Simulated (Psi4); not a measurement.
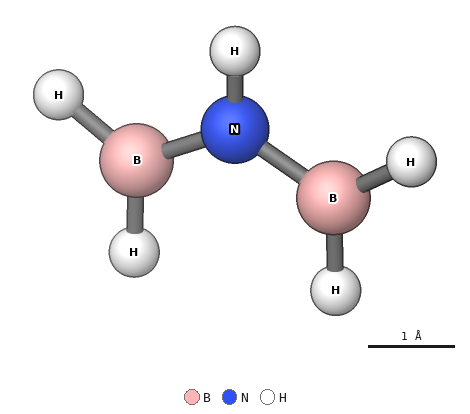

**Figure 1.** The input geometry (ball-and-stick view, seen at a tilt). Bond lengths as drawn: B–H 1.19 to 1.20 Å, B–N 1.42 Å and H–N 1.01 Å.

Run report: B2NH5, molecular dynamics (part 1 of 2)

The run: molecular dynamics of B2NH5, SMILES BNB. Method and program: wB97X-D/6-31G**, RKS (Psi4 1.11).

The geometry comes from this level: PBE0-D4/def2-TZVP (4 decimals).

Input file (b2h5n_ase.py)
```python
import numpy as np
from ase.calculators.psi4 import Psi4
from ase.io import read
from ase import units
from ase.md.velocitydistribution import MaxwellBoltzmannDistribution, Stationary
from ase.md.verlet import VelocityVerlet

a = read('b2h5n.sdf')
calc = Psi4(atoms=a, method='wb97x-d', basis='6-31G**', memory='1600MB', num_threads=1, charge=0, multiplicity=1, label='b2h5n')
a.calc = calc

MaxwellBoltzmannDistribution(a, temperature_K=600.0, rng=np.random.default_rng(911))
Stationary(a)
dyn = VelocityVerlet(a, 0.5 * units.fs)
def show():
    ep, ek = a.get_potential_energy(), a.get_kinetic_energy()
    print(f'step {dyn.nsteps:3d}  Epot {ep:14.6f}  Ekin {ek:9.6f}  Etot {ep + ek:14.6f} eV  T {a.get_temperature():7.1f} K')
dyn.attach(show)
dyn.run(15)
```

File b2h5n.sdf
```

     RDKit          3D

  8  7  0  0  0  0  0  0  0  0999 V2000
   -0.8282    0.6549   -0.6933 B   0  0  0  0  0  0  0  0  0  0  0  0
    0.2600    0.3777    0.1708 N   0  0  0  0  0  0  0  0  0  0  0  0
    0.6952   -0.9109    0.5677 B   0  0  0  0  0  0  0  0  0  0  0  0
   -1.4494   -0.2614   -1.1401 H   0  0  0  0  0  0  0  0  0  0  0  0
   -1.0978    1.7912   -0.9541 H   0  0  0  0  0  0  0  0  0  0  0  0
    0.7710    1.1695    0.5365 H   0  0  0  0  0  0  0  0  0  0  0  0
    1.6316   -1.0142    1.3056 H   0  0  0  0  0  0  0  0  0  0  0  0
    0.1097   -1.8641    0.1509 H   0  0  0  0  0  0  0  0  0  0  0  0
  2  1  1  0
  3  2  1  0
  4  1  1  0
  5  1  1  0
  6  2  1  0
  7  3  1  0
  8  3  1  0
M  END
$$$$
```

Launch command:
```bash
python b2h5n_ase.py
```

The program's output
```
gradient() will perform analytic gradient computation.

   => Loading Basis Set <=

    Name: 6-31G**
    Role: ORBITAL
    Keyword: BASIS

   => WB97X-D: Empirical Dispersion <=

    Chai and Head-Gordon Dispersion Correction

        s6 =       1.000000

         ---------------------------------------------------------
                                   SCF
                              RKS Reference
                        1 Threads,   1525 MiB Core
         ---------------------------------------------------------

  ==> Geometry <==

    Molecular point group: c1
    Full point group: C1

    Geometry (in Angstrom), charge = 0, multiplicity = 1:

       Center              X                  Y                   Z               Mass
    ------------   -----------------  -----------------  -----------------  -----------------
         B           -0.859159389284     0.571048574432    -0.715142124841    11.009305360000
         N            0.174950381239     0.357877404707     0.220897215587    14.003074004430
         B            0.640419937143    -0.977548586274     0.505068068189    11.009305360000
         H           -1.329621994352    -0.294083489537    -1.466656153143     1.007825032230
         H           -1.173294739888     1.665667332599    -1.043276224020     1.007825032230
         H            0.732049146724     1.091498224563     0.594932747674     1.007825032230
         H            1.599457354266    -1.139839768407     1.244925528259     1.007825032230
         H            0.130060086794    -1.855180886053    -0.104336728415     1.007825032230

  Running in c1 symmetry.

  Rotational constants: A =      1.53891  B =      0.35437  C =      0.28871 [cm^-1]
  Rotational constants: A =  46135.37643  B =  10623.65858  C =   8655.19006 [MHz]
  Nuclear repulsion =   58.039100683726531

  Charge       = 0
  Multiplicity = 1
  Electrons    = 22
  Nalpha       = 11
  Nbeta        = 11

  ==> Algorithm <==

  SCF Algorithm Type is DF.
  DIIS enabled.
  MOM disabled.
  Fractional occupation disabled.
  Guess Type is SAD.
  Energy threshold   = 1.00e-08
  Density threshold  = 1.00e-08
  Integral threshold = 1.00e-12

  ==> Primary Basis <==

  Basis Set: 6-31G**
    Blend: 6-31G**
    Number of shells: 33
    Number of basis functions: 70
    Number of Cartesian functions: 70
    Spherical Harmonics?: false
    Max angular momentum: 2

  ==> DFT Potential <==

   => LibXC <=

    Version 7.1.2

   => Composite Functional: WB97X-D <=

    wB97X-D Hyb-GGA Exchange-Correlation Functional

    Deriv               =              1
    GGA                 =           TRUE
    Meta                =          FALSE

    Exchange Hybrid     =           TRUE
    MP2 Hybrid          =          FALSE

   => Exchange-Correlation Functionals <=

    1.0000   wB97X-D range-separated functional

   => Exact (HF) Exchange <=

    0.7780            HF,LR [omega = 0.2000]
    0.2220               HF

   => LibXC Density Thresholds  <==

    XC_HYB_GGA_XC_WB97X_D:  1.00E-14

   => Molecular Quadrature <=

    Radial Scheme          =       TREUTLER
    Pruning Scheme         =           NONE
    Nuclear Scheme         =       TREUTLER

    Blocking Scheme        =         OCTREE
    BS radius alpha        =              1
    Pruning alpha          =              1
    Radial Points          =             75
    Spherical Points       =            302
    Total Points           =         172102
    Total Blocks           =           1331
    Max Points             =            256
    Max Functions          =             70
    Weights Tolerance      =       1.00E-15

   => Loading Basis Set <=

    Name: (6-31G** AUX)
    Role: JKFIT
    Keyword: DF_BASIS_SCF

  ==> Integral Setup <==

  DFHelper Memory: AOs need 0.042 GiB; user supplied 0.814 GiB.
  SCF_SUBTYPE=INCORE selected. In-core MEM_DF algorithm will be used.
  Using in-core AOs.

  ==> MemDFJK: Density-Fitted J/K Matrices <==

    J tasked:                   Yes
    K tasked:                   Yes
    wK tasked:                  Yes
    Omega:                2.000E-01
    Memory [MiB]:               833
    Algorithm:                 Core
    Schwarz Cutoff:           1E-12
    Mask sparsity (%):       1.2653
    Fitting Condition:        1E-10

   => Auxiliary Basis Set <=

  Basis Set: (6-31G** AUX)
    Blend: CC-PVDZ-JKFIT
    Number of shells: 117
    Number of basis functions: 368
    Number of Cartesian functions: 368
    Spherical Harmonics?: false
    Max angular momentum: 3

  Cached 100.0% of DFT collocation blocks in 0.303 [GiB].

  Minimum eigenvalue in the overlap matrix is 1.1713784008E-02.
  Reciprocal condition number of the overlap matrix is 1.7092780751E-03.
    Using symmetric orthogonalization.

  ==> Pre-Iterations <==

  SCF Guess: Superposition of Atomic Densities via on-the-fly atomic UHF (no occupation information).

   -------------------------
    Irrep   Nso     Nmo
   -------------------------
     A         70      70
   -------------------------
    Total      70      70
   -------------------------

  ==> Iterations <==

                           Total Energy        Delta E     RMS |[F,P]|

   @DF-RKS iter SAD:  -106.52920087088081   -1.06529e+02   0.00000e+00
   @DF-RKS iter   1:  -107.36680406481386   -8.37603e-01   6.91293e-03 ADIIS/DIIS
   @DF-RKS iter   2:  -107.36927191528103   -2.46785e-03   6.90533e-03 ADIIS/DIIS
   @DF-RKS iter   3:  -107.46730664475331   -9.80347e-02   4.88789e-04 ADIIS/DIIS
   @DF-RKS iter   4:  -107.46787419164764   -5.67547e-04   9.75670e-05 DIIS
   @DF-RKS iter   5:  -107.46790390122820   -2.97096e-05   1.62312e-05 DIIS
   @DF-RKS iter   6:  -107.46790491884164   -1.01761e-06   2.31923e-06 DIIS
   @DF-RKS iter   7:  -107.46790495717201   -3.83304e-08   8.01399e-07 DIIS
   @DF-RKS iter   8:  -107.46790496144034   -4.26833e-09   2.77833e-07 DIIS
   @DF-RKS iter   9:  -107.46790496208276   -6.42416e-10   6.13026e-08 DIIS
   @DF-RKS iter  10:  -107.46790496213173   -4.89706e-11   1.66535e-08 DIIS
   @DF-RKS iter  11:  -107.46790496213477   -3.04112e-12   3.56289e-09 DIIS
  Energy and wave function converged.

  ==> Post-Iterations <==

   Electrons on quadrature grid:
      Ntotal   =   21.9999902301 ; deviation = -9.770e-06

    Orbital Energies [Eh]
    ---------------------

    Doubly Occupied:

       1A    -14.463585     2A     -6.870413     3A     -6.865627
       4A     -0.979242     5A     -0.634182     6A     -0.623741
       7A     -0.518244     8A     -0.470792     9A     -0.426423
      10A     -0.411262    11A     -0.388070

    Virtual:

      12A      0.035304    13A      0.101214    14A      0.173864
      15A      0.243012    16A      0.251071    17A      0.275307
      18A      0.314668    19A      0.321992    20A      0.325487
      21A      0.517153    22A      0.523124    23A      0.531561
      24A      0.543967    25A      0.570820    26A      0.593794
      27A      0.665619    28A      0.847597    29A      0.872103
      30A      0.918923    31A      0.955708    32A      0.968992
      33A      1.007043    34A      1.050318    35A      1.104929
      36A      1.202722    37A      1.218335    38A      1.252900
      39A      1.311771    40A      1.317335    41A      1.434445
      42A      1.600331    43A      1.701265    44A      1.769604
      45A      1.786549    46A      1.853895    47A      1.888153
      48A      1.963925    49A      2.201602    50A      2.306528
      51A      2.361821    52A      2.377757    53A      2.416717
      54A      2.435399    55A      2.469147    56A      2.479140
      57A      2.521502    58A      2.632961    59A      2.704267
      60A      2.747155    61A      2.772145    62A      2.951023
      63A      3.161162    64A      3.200758    65A      3.321590
      66A      3.379859    67A      3.553478    68A      3.694284
      69A      3.809850    70A      4.213152

    Final Occupation by Irrep:
              A
    DOCC [    11 ]
    NA   [    11 ]
    NB   [    11 ]

  @DF-RKS Final Energy:  -107.46790496213477

   => Energetics <=

    Nuclear Repulsion Energy =             58.0391006837265309
    One-Electron Energy =                -257.9784292684605020
    Two-Electron Energy =                 103.9086490122612361
    DFT Exchange-Correlation Energy =     -11.4351061499428646
    Empirical Dispersion Energy =          -0.0021192397191647
    VV10 Nonlocal Energy =                  0.0000000000000000
    Total Energy =                       -107.4679049621347673

Computation Completed

Properties will be evaluated at   0.000000,   0.000000,   0.000000 [a0]

Properties computed using the SCF density matrix

 Multipole Moments:

 ------------------------------------------------------------------------------------
     Multipole            Electronic (a.u.)      Nuclear  (a.u.)        Total (a.u.)
 ------------------------------------------------------------------------------------

 L = 1.  Multiply by 2.5417464519 to convert [e a0] to [Debye]
 Dipole X            :          0.0958464            0.1693294            0.2651758
 Dipole Y            :          0.4530927           -0.1120547            0.3410379
 Dipole Z            :          0.8337670           -0.5262899            0.3074771
 Magnitude           :                                                    0.5302521

 ------------------------------------------------------------------------------------

	total time  =          4 seconds =       0.07 minutes

         ------------------------------------------------------------
                                   SCF GRAD
         ------------------------------------------------------------

  ==> Geometry <==

    Molecular point group: c1
    Full point group: C1

    Geometry (in Angstrom), charge = 0, multiplicity = 1:

       Center              X                  Y                   Z               Mass
    ------------   -----------------  -----------------  -----------------  -----------------
         B           -0.859159389284     0.571048574432    -0.715142124841    11.009305360000
         N            0.174950381239     0.357877404707     0.220897215587    14.003074004430
         B            0.640419937143    -0.977548586274     0.505068068189    11.009305360000
         H           -1.329621994352    -0.294083489537    -1.466656153143     1.007825032230
         H           -1.173294739888     1.665667332599    -1.043276224020     1.007825032230
         H            0.732049146724     1.091498224563     0.594932747674     1.007825032230
         H            1.599457354266    -1.139839768407     1.244925528259     1.007825032230
         H            0.130060086794    -1.855180886053    -0.104336728415     1.007825032230

  Nuclear repulsion =   58.039100683726531

  ==> Basis Set <==

  Basis Set: 6-31G**
    Blend: 6-31G**
    Number of shells: 33
    Number of basis functions: 70
    Number of Cartesian functions: 70
    Spherical Harmonics?: false
    Max angular momentum: 2

  ==> DFJKGrad: Density-Fitted SCF Gradients <==

    Gradient:                    1
    J tasked:                  Yes
    K tasked:                  Yes
    wK tasked:                 Yes
    Omega:               2.000E-01
    Integrals threads:           1
    Memory [MiB]:             1144
    Schwarz Cutoff:          1E-12
    Fitting Condition:       1E-10

   => Auxiliary Basis Set <=

  Basis Set: (6-31G** AUX)
    Blend: CC-PVDZ-JKFIT
    Number of shells: 117
    Number of basis functions: 368
    Number of Cartesian functions: 368
    Spherical Harmonics?: false
    Max angular momentum: 3

  ==> DFT Potential <==

   => LibXC <=

    Version 7.1.2

   => Composite Functional: WB97X-D <=

    wB97X-D Hyb-GGA Exchange-Correlation Functional

    Deriv               =              1
    GGA                 =           TRUE
    Meta                =          FALSE

    Exchange Hybrid     =           TRUE
    MP2 Hybrid          =          FALSE

   => Exchange-Correlation Functionals <=

    1.0000   wB97X-D range-separated functional

   => Exact (HF) Exchange <=

    0.7780            HF,LR [omega = 0.2000]
    0.2220               HF

   => LibXC Density Thresholds  <==

    XC_HYB_GGA_XC_WB97X_D:  1.00E-14

   => Molecular Quadrature <=

    Radial Scheme          =       TREUTLER
    Pruning Scheme         =           NONE
    Nuclear Scheme         =       TREUTLER

    Blocking Scheme        =         OCTREE
    BS radius alpha        =              1
    Pruning alpha          =              1
    Radial Points          =             75
    Spherical Points       =            302
    Total Points           =         172102
    Total Blocks           =           1331
    Max Points             =            256
    Max Functions          =             70
    Weights Tolerance      =       1.00E-15

  -Total Gradient:
     Atom            X                  Y                   Z
    ------   -----------------  -----------------  -----------------
       1        0.002419831003    -0.002171745844     0.032314204220
       2       -0.000958247945     0.040867967544     0.001739284285
       3       -0.011489881624    -0.014331618040     0.000943884727
       4       -0.006110254992    -0.002835386771    -0.022338803726
       5        0.002174450043    -0.009830189079    -0.006405760358
       6        0.000896839920    -0.017231903870    -0.008132870338
       7        0.010160726296    -0.001239218995     0.004870938178
       8        0.003111064125     0.006390414386    -0.002983720749

	total time  =          1 seconds =       0.02 minutes
```

Run time: the Psi4 run behind this (8 atoms in its input) took 91 s (wall time) on one thread of Intel Xeon Platinum 8375C (Ice Lake). The host was shared with other jobs, which can slow a run.
